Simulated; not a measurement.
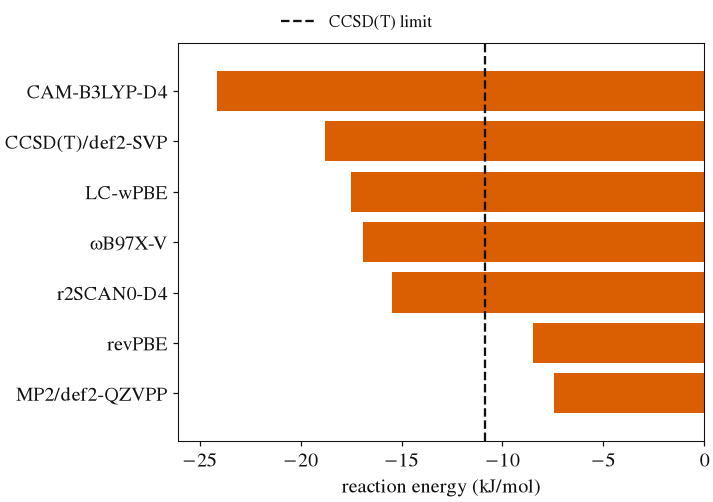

Electronic reaction energy of SiN₂H₄BrCl (N[Si](N)(Cl)Br) + H₂O (O) → SiN₂H₅OCl (N[Si](N)(O)Cl) + HBr (Br) (SMILES in brackets) at several levels (functionals in def2-TZVPP unless a basis is named), isolated molecules at PBE0-D4 triple-zeta geometries, minima by their frequencies, no zero-point or thermal terms. The line is frozen-core CCSD(T) at the basis limit (MP2 extrapolated from triple and quadruple zeta, plus CCSD(T) less MP2 in a smaller set). No dispersion term is added to LC-wPBE and revPBE. The distance of CCSD(T)/def2-SVP and MP2/def2-QZVPP to the limit includes basis error. The limit lies 8.2 kJ/mol from CCSD(T)/def2-TZVPP, so the line itself is uncertain by a part of that.

> What range do the values span, the line included?

From −24.2 kJ/mol (CAM-B3LYP-D4) to −7.4 kJ/mol (MP2/def2-QZVPP).

> Give the values.

```
           level  kJ/mol  less CCSD(T) limit
    CAM-B3LYP-D4   −24.2               −13.3
CCSD(T)/def2-SVP   −18.8                −7.9
         LC-wPBE   −17.5                −6.6
         ωB97X-V   −16.9                −6.0
      r2SCAN0-D4   −15.5                −4.6
          revPBE    −8.5                 2.4
  MP2/def2-QZVPP    −7.4                 3.4
   CCSD(T) limit   −10.9                 0.0
```

Note: no scalar relativity up to krypton; outer-core shells are correlated without core-valence functions, which makes the correlated values less sure.
